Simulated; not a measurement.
**C$_{2}$AlO (SMILES O=C=[C][Al]) (doublet): density, localisation and related maps**

Input file:

```
crystal:
  periodic: [false, false, false]
  atoms:
    - symbol: C
      position_ang: [-0.276282, -3.165083, 0.550713]
    - symbol: C
      position_ang: [0.858260, -3.818249, 0.673066]
    - symbol: Al
      position_ang: [2.401941, -3.904909, 1.719823]
    - symbol: O
      position_ang: [-1.324350, -2.636225, 0.355894]
basis:
  gaussian:
    orbitals: def2-TZVPD
magnetization:
  spin_polarized: true
  initial_magnetization: 1
hamiltonian:
  xc: pbe0
output:
  forces: true
  orbitals: {seedname: orbitals}
```

Run with:

```sh
dft run input.yaml --threads 1 --pin off --max-ram 2610MiB --events-out events.jsonl --progress --plain --runs-dir runs
```

Geometry: BLYP-D3(BJ)/def2-SVP.

All numbers below come from an electronic-structure code, isolated molecule in a Gaussian basis; Kohn-Sham density functional theory, functional PBE0.

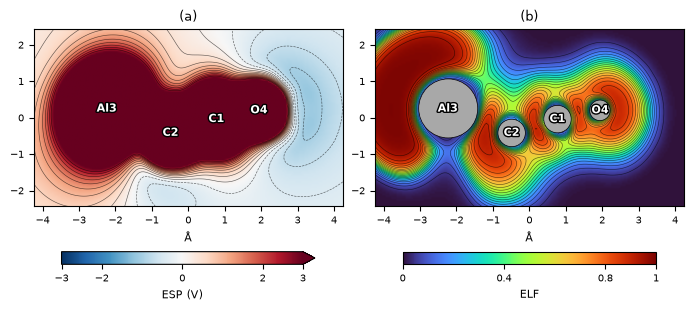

Figure 1. (a) molecular electrostatic potential; (b) ELF on the molecular plane. Grey discs cover the atomic cores in the ELF map.

### Describe what can be read from this map.

The section cuts through C, Al and O sites. C–O (1.19 Å): the ELF peaks at about 0.85 between the atoms; a multiple bond. C–C (1.31 Å): the ELF peaks at about 0.90 between the atoms: a short, multiple covalent bond. C–Al (1.87 Å): the ELF peaks at about 0.90 between the atoms: a shared but strongly polarised pair. The ELF also peaks beside O4, away from the bonds: non-bonding electrons, paired or unpaired. In this plane, outside the dense part of the molecule, the potential is most negative (−1.1 V) near O4.

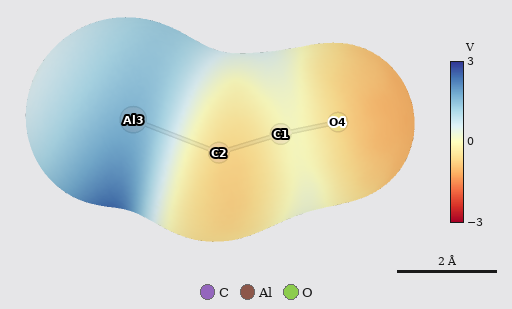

Figure 2. The electrostatic potential painted on the density surface at 0.002 e/bohr³, seen across its widest extent; the colour scale runs from red (negative) to blue (positive).

### Where is the surface potential most negative and most positive?

The most negative region (about −1.1 V) lies over O4, the most positive (about +2.4 V) over Al3. O4 is a likely acceptor of a hydrogen bond.

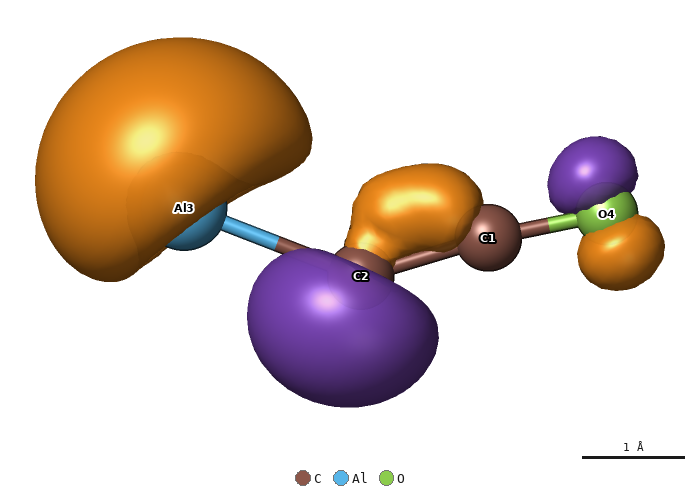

Figure 3. The HOMO (β) at ±0.15 Å⁻³ᐟ² (orange and purple are the two phases), seen across its widest extent.

### Where does this orbital lie, and at what energy?

It lies mainly on Al3 (about 60 %), C2 (about 30 %) and O4 (about 5 %); it is symmetric in the molecular plane (an in-plane orbital: σ, lone-pair or in-plane π type). Its energy is −6.92 eV.

The run behind this (4 atoms in its input) needed 23 s of wall time on one thread of Arm Neoverse V1. The host was shared with other jobs. The program was a development build.
